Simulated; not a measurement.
# In: geometry relaxation (part 1 of 2)

The run: geometry relaxation of In (2 atoms in the cell). Method and program: DFT, LDA, PAW with the program's default frozen-core files, scalar-relativistic, no spin polarisation.

The structure was built on a prototype by a generator; it need not be a known phase. It belongs to a series of runs on one base structure; here: cell relaxed at zero pressure. Figures and captions count atoms from 1; the log counts them from 0 in places.

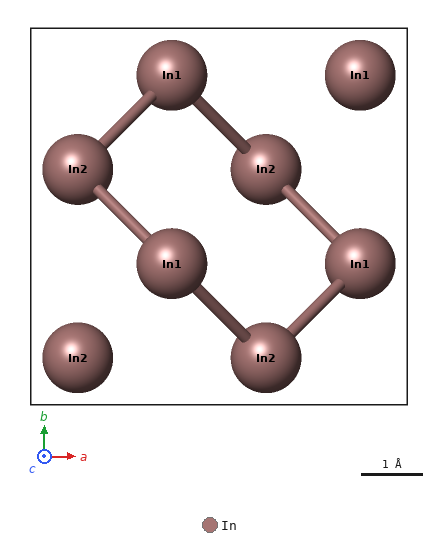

*The structure as given in the input (ball-and-stick view of the cell 4 times as large as that of the calculation, set on its symmetry axes, along the c axis; atoms are numbered from 1 in the order of the input). An atom can appear more than once, as a periodic image.*

Near neighbours in the periodic cell (some may lie outside the picture): In has 4 In at 2.71 Å.

Input
```yaml
crystal:
  lattice:
    - [0.0, 3.1335074849, 3.1335074849]
    - [3.1335074849, 0.0, 3.1335074849]
    - [3.1335074849, 3.1335074849, 0.0]
  atoms:
    - { symbol: In, position: [-0.125, -0.125, -0.125] }
    - { symbol: In, position: [0.125, 0.125, 0.125] }
kpoints:
  mp_grid: { grid: [12, 12, 12] }
scf:
  occupations: { method: fermi_dirac, width: 0.05 }
hamiltonian:
  xc: lda
  pseudopotentials: { kind: paw }
output:
  forces: true
  stress: true
  write_density: true
  write_potential: true
  elf: true
  volumetric_format: npy
relax:
  f_tol: 0.005
  max_steps: 40
  cell: {}
```

Run as:
```bash
dft run input.yaml --threads 1 --pin off --max-ram 2048MiB --backend cpu --events-out ev --progress --plain --runs-dir out
```

Log
```
Engine: dft, x86_64-unknown-linux-gnu
Pseudopotentials: kind: paw
Pseudopotential: In, paw, valence charge 13, recommended cutoff 420 eV (normal), In.paw
Functional definition: SPW92
  exchange = slater_x
  correlation = pw_c
Crystal: 2 atoms, lattice volume = 61.535 Å³
Basis set: ecut = 420 eV, 1243 PW (Γ)
Bands: 17, of which v1, the nominal top of the filled ones, is band 13 counted from 1 (12 counted from 0)
Symmetry: 48 space group operations
Space group: Fd-3m (ITA 227), of the structure as read, at distance tolerance 3.9e-5 Å
k-points: 72 of 1728
Non-local potential: In, projectors of the file, l = 0: 2, l = 1: 2, l = 2: 2, l = 3: 2
PAW form: soft (Blöchl's): semilocal exchange-correlation on the pseudo side does not see the compensation charge
PAW frozen core: In, regenerated for the run's functional, and the local potential with it (the file was generated under x = pbe(κ = 0.804, μ = 0.2195149727645171), c = pbe(β = 0.06672455060314922))
PAW one-centre angular grid: In, 590 points (default); XC on 64 Gauss nodes
Initial density: superposition of atomic densities (neutral atoms: chi_scale 0, normalization atom), corrected by the library's trained network
Initial wavefunctions: pseudopotential atomic-orbital guess
Functional: x = slater, c = lda
SCF iter   1: F=—  HF=-10913.517296 eV  |F-HF|=—  |Δ(HF+E_count)|=         —  Δρ=6.30e-3  dr2=1.25e-2  ethr=1.77e-3  ⟨swp⟩=5.6  Hψ=6260  notcnv=0
preconditioner: auto → LDOS  [metal: Δε(μ)=0.041 eV  Ē_g=16.079 eV  σ=0.050 eV  W_gap=0.20  n_scr=14 (ndim 8)  ℏωp=24.1 eV  f_vac=0.020  D(μ)=1.42/eV (n_scr^D=14)  β→1.0]
SCF iter   2: F=—  HF=-10913.517349 eV  |F-HF|=—  |Δ(HF+E_count)|=   5.30e-5  Δρ=4.53e-3  dr2=9.24e-3  ethr=4.79e-5  ⟨swp⟩=2.0  Hψ=3013  notcnv=0  defer=11
SCF iter   3: F=—  HF=-10913.512783 eV  |F-HF|=—  |Δ(HF+E_count)|=   4.57e-3  Δρ=4.09e-4  dr2=6.56e-5  ethr=3.55e-5  ⟨swp⟩=2.0  Hψ=2426  notcnv=0  defer=11
SCF iter   4: F=—  HF=-10913.512773 eV  |F-HF|=—  |Δ(HF+E_count)|=   1.04e-5  Δρ=5.06e-5  dr2=2.09e-6  ethr=2.52e-7  ⟨swp⟩=2.8  Hψ=2158  notcnv=0  defer=11
iter 5 did not close the SCF: its close was put off for the readings that it lacked (scf_convergence_deferred on its scf_iter line)
SCF iter   5: F=-10913.512772 eV  HF=-10913.512772 eV  |F-HF|=1.63e-8  |Δ(HF+E_count)|=   4.08e-7  Δρ=6.44e-6  dr2=3.71e-8  ethr=8.02e-9  ⟨swp⟩=2.9  Hψ=2132  notcnv=0  defer=11
SCF iter   6: F=-10913.512772 eV  HF=-10913.512772 eV  |F-HF|=9.82e-11  |Δ(HF+E_count)|=   7.41e-9  Δρ=8.47e-7  dr2=4.64e-10  ethr=1.43e-10  ⟨swp⟩=5.8  Hψ=7202  notcnv=0
SCF 1 converged in 6 iterations: F = -10913.512772 eV  dr2 = 4.64e-10
  greatest PAW one-centre occupation: 0.981 electrons in one spin orbital (limit 2), on the In atom at site 1 (counted from 0), in its partial waves of l = 2
relax step   1: F+E_penalty+E_count = -10913.51277249 eV  Δ(F+E_penalty+E_count) = +0.000e0 eV  max|allowed force component| = 9.252e-18 eV/Å  Δτ_max = 0.0000 Å  P = +3.815 GPa  Ω = 61.535 Å³  (6 SCF iters, dr2 threshold 1.00e-7 eV, accepted)
Crystal: 2 atoms, lattice volume = 69.457 Å³
Basis set: ecut = 420 eV, 1363 PW (Γ)
Initial density: handed on by an earlier stage of this run
Initial wavefunctions: those handed on with the density
iter 1 solved again at ethr=2.90e-5 eV; its pass at ethr=3.10e-3 eV (dr2=7.53e-3 eV) is discarded
SCF iter   1: F=—  HF=-10913.572365 eV  |F-HF|=—  |Δ(HF+E_count)|=         —  Δρ=3.26e-3  dr2=7.37e-3  ethr=2.90e-5  ⟨swp⟩=1.5  Hψ=8855  notcnv=0
preconditioner: auto → LDOS  [metal: Δε(μ)=0.017 eV  Ē_g=15.720 eV  σ=0.050 eV  W_gap=0.08  n_scr=14 (ndim 8)  ℏωp=22.7 eV  f_vac=0.057  D(μ)=1.41/eV (n_scr^D=8)  β→1.0]
SCF iter   2: F=—  HF=-10913.571957 eV  |F-HF|=—  |Δ(HF+E_count)|=   4.08e-4  Δρ=2.58e-3  dr2=3.47e-3  ethr=2.83e-5  ⟨swp⟩=2.0  Hψ=2448  notcnv=0
SCF iter   3: F=—  HF=-10913.570382 eV  |F-HF|=—  |Δ(HF+E_count)|=   1.58e-3  Δρ=3.96e-4  dr2=1.08e-4  ethr=1.34e-5  ⟨swp⟩=2.0  Hψ=2158  notcnv=0
SCF iter   4: F=—  HF=-10913.570371 eV  |F-HF|=—  |Δ(HF+E_count)|=   1.07e-5  Δρ=6.15e-5  dr2=3.79e-6  ethr=4.16e-7  ⟨swp⟩=2.0  Hψ=1994  notcnv=0
SCF iter   5: F=-10913.570372 eV  HF=-10913.570372 eV  |F-HF|=2.23e-8  |Δ(HF+E_count)|=   4.68e-7  Δρ=6.18e-6  dr2=5.62e-8  ethr=7.69e-10  ⟨swp⟩=6.9  Hψ=7716  notcnv=0
SCF 2 converged in 5 iterations: F = -10913.570372 eV  dr2 = 5.62e-8
relax step   2: F+E_penalty+E_count = -10913.57037179 eV  Δ(F+E_penalty+E_count) = -5.760e-2 eV  max|allowed force component| = 1.156e-16 eV/Å  Δτ_max = 0.0000 Å  P = -0.868 GPa  Ω = 69.457 Å³  energy of the carried Pulay correction = -9.940e-4 eV  (5 SCF iters, dr2 threshold 2.00e-7 eV, accepted)
Crystal: 2 atoms, lattice volume = 67.839 Å³
iter 1 solved again at ethr=6.79e-7 eV; its pass at ethr=3.10e-3 eV (dr2=1.77e-4 eV) is discarded
SCF iter   1: F=—  HF=-10913.575981 eV  |F-HF|=—  |Δ(HF+E_count)|=         —  Δρ=6.04e-4  dr2=2.39e-4  ethr=6.79e-7  ⟨swp⟩=2.7  Hψ=8297  notcnv=0
preconditioner: auto → LDOS  [metal: Δε(μ)=0.016 eV  Ē_g=15.725 eV  σ=0.050 eV  W_gap=0.08  n_scr=14 (ndim 8)  ℏωp=23.0 eV  f_vac=0.032  D(μ)=1.41/eV (n_scr^D=8)  β→1.0]
SCF iter   2: F=—  HF=-10913.575969 eV  |F-HF|=—  |Δ(HF+E_count)|=   1.23e-5  Δρ=4.82e-4  dr2=1.20e-4  ethr=6.79e-7  ⟨swp⟩=2.0  Hψ=2153  notcnv=0
SCF iter   3: F=—  HF=-10913.575914 eV  |F-HF|=—  |Δ(HF+E_count)|=   5.48e-5  Δρ=7.03e-5  dr2=3.33e-6  ethr=4.60e-7  ⟨swp⟩=2.0  Hψ=2118  notcnv=0
SCF iter   4: F=-10913.575914 eV  HF=-10913.575914 eV  |F-HF|=3.62e-9  |Δ(HF+E_count)|=   4.31e-7  Δρ=1.11e-5  dr2=1.23e-7  ethr=7.69e-10  ⟨swp⟩=6.9  Hψ=7867  notcnv=0
SCF 3 converged in 4 iterations: F = -10913.575914 eV  dr2 = 1.23e-7
relax step   3: F+E_penalty+E_count = -10913.57591386 eV  Δ(F+E_penalty+E_count) = -5.542e-3 eV  max|allowed force component| = 1.480e-16 eV/Å  Δτ_max = 0.0000 Å  P = -0.174 GPa  Ω = 67.839 Å³  energy of the carried Pulay correction = -8.007e-4 eV  (4 SCF iters, dr2 threshold 2.00e-7 eV, accepted)
Crystal: 2 atoms, lattice volume = 67.479 Å³
iter 1 solved again at ethr=2.60e-8 eV; its pass at ethr=3.10e-3 eV (dr2=6.75e-6 eV) is discarded
SCF iter   1: F=—  HF=-10913.576164 eV  |F-HF|=—  |Δ(HF+E_count)|=         —  Δρ=1.45e-4  dr2=1.36e-5  ethr=2.60e-8  ⟨swp⟩=3.0  Hψ=8153  notcnv=0
preconditioner: auto → LDOS  [metal: Δε(μ)=0.011 eV  Ē_g=15.758 eV  σ=0.050 eV  W_gap=0.05  n_scr=14 (ndim 8)  ℏωp=23.0 eV  f_vac=0.033  D(μ)=1.41/eV (n_scr^D=14)  β→1.0]
SCF iter   2: F=—  HF=-10913.576164 eV  |F-HF|=—  |Δ(HF+E_count)|=   2.42e-7  Δρ=1.14e-4  dr2=6.75e-6  ethr=2.60e-8  ⟨swp⟩=2.0  Hψ=2154  notcnv=0
SCF iter   3: F=—  HF=-10913.576161 eV  |F-HF|=—  |Δ(HF+E_count)|=   3.04e-6  Δρ=1.86e-5  dr2=2.36e-7  ethr=2.60e-8  ⟨swp⟩=2.0  Hψ=2123  notcnv=0
SCF iter   4: F=-10913.576161 eV  HF=-10913.576161 eV  |F-HF|=6.38e-10  |Δ(HF+E_count)|=   2.78e-8  Δρ=2.98e-6  dr2=9.74e-9  ethr=2.92e-10  ⟨swp⟩=8.0  Hψ=7720  notcnv=0
SCF 4 converged in 4 iterations: F = -10913.576161 eV  dr2 = 9.74e-9
relax step   4: F+E_penalty+E_count = -10913.57616100 eV  Δ(F+E_penalty+E_count) = -2.471e-4 eV  max|allowed force component| = 8.327e-17 eV/Å  Δτ_max = 0.0000 Å  P = -0.006 GPa  Ω = 67.479 Å³  energy of the carried Pulay correction = -7.572e-4 eV  (4 SCF iters, dr2 threshold 7.59e-8 eV, accepted)
Initial wavefunctions: pseudopotential atomic-orbital guess (no wavefunctions were taken with the density)
iter 1 solved again at ethr=3.37e-7 eV; its pass at ethr=3.10e-3 eV (dr2=8.76e-5 eV) is discarded
SCF iter   1: F=—  HF=-10913.576794 eV  |F-HF|=—  |Δ(HF+E_count)|=         —  Δρ=9.65e-5  dr2=1.25e-6  ethr=3.37e-7  ⟨swp⟩=2.8  Hψ=9211  notcnv=0
preconditioner: auto → LDOS  [metal: Δε(μ)=0.011 eV  Ē_g=15.761 eV  σ=0.050 eV  W_gap=0.05  n_scr=14 (ndim 8)  ℏωp=23.0 eV  f_vac=0.034  D(μ)=1.41/eV (n_scr^D=14)  β→1.0]
SCF iter   2: F=—  HF=-10913.576793 eV  |F-HF|=—  |Δ(HF+E_count)|=   9.60e-7  Δρ=4.42e-5  dr2=8.79e-7  ethr=4.82e-9  ⟨swp⟩=2.0  Hψ=2105  notcnv=0
SCF iter   3: F=—  HF=-10913.576792 eV  |F-HF|=—  |Δ(HF+E_count)|=   4.27e-7  Δρ=8.55e-6  dr2=2.58e-8  ethr=3.38e-9  ⟨swp⟩=2.0  Hψ=2097  notcnv=0
SCF iter   4: F=—  HF=-10913.576792 eV  |F-HF|=—  |Δ(HF+E_count)|=   1.27e-8  Δρ=1.01e-6  dr2=3.92e-10  ethr=9.92e-11  ⟨swp⟩=2.0  Hψ=2057  notcnv=0
SCF iter   5: F=-10913.576792 eV  HF=-10913.576792 eV  |F-HF|=1.82e-12  |Δ(HF+E_count)|=  8.37e-11  Δρ=8.75e-8  dr2=7.09e-12  ethr=1.00e-12  ⟨swp⟩=4.8  Hψ=6396  notcnv=0
SCF 5 converged in 5 iterations: F = -10913.576792 eV  dr2 = 7.09e-12
relax step   5: F+E_penalty+E_count = -10913.57679210 eV  Δ(F+E_penalty+E_count) = -6.311e-4 eV  max|allowed force component| = 5.551e-17 eV/Å  Δτ_max = 0.0000 Å  P = -0.015 GPa  Ω = 67.479 Å³  stress off target by 1.45e-2 GPa  SCF on the basis re-selected at this cell (its energy is not comparable with the rows above)  (5 SCF iters)
```

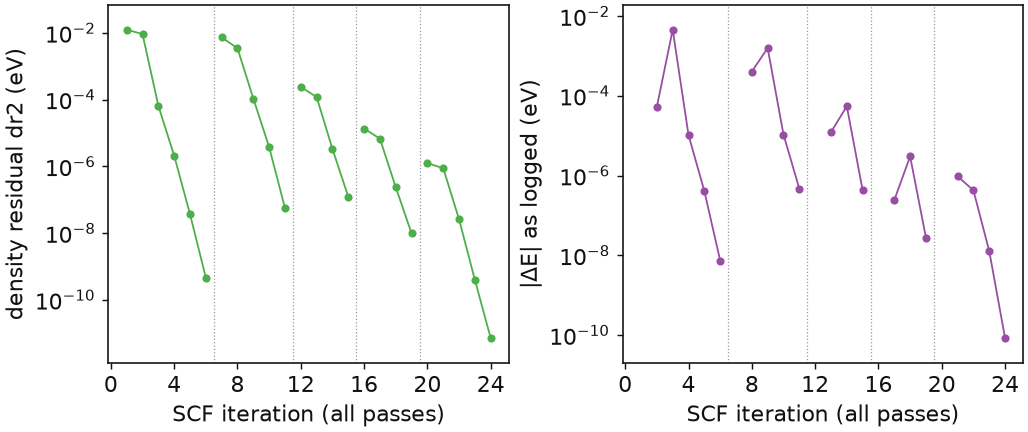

*Convergence of the self-consistent field: density residual dr2 and size of the energy change against the SCF iteration. The dotted lines part the SCF passes of the relaxation: geometry steps, rejected trials and re-solves on a re-selected basis.*

The 5 passes take 4 to 6 iterations each, 24 in all.

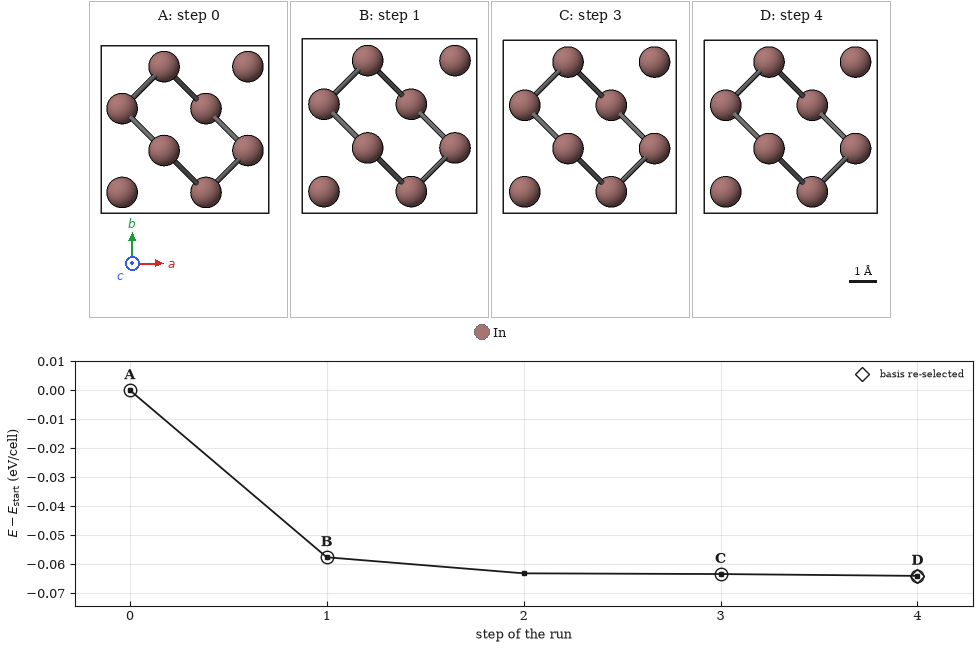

*Frames of the relaxation (ball-and-stick view of the cell 4 times as large as that of the calculation, set on its symmetry axes, along the c axis) above the curves, on which the letters mark them (the first geometry is step 0 here and step 1 in the log).*

Run time: the run behind this (2 atoms in its input) took 9.5 s on one thread of Intel Xeon 6975P-C (Granite Rapids), with a peak memory of 0.43 GiB. The host was shared with other jobs. The program was a development build.
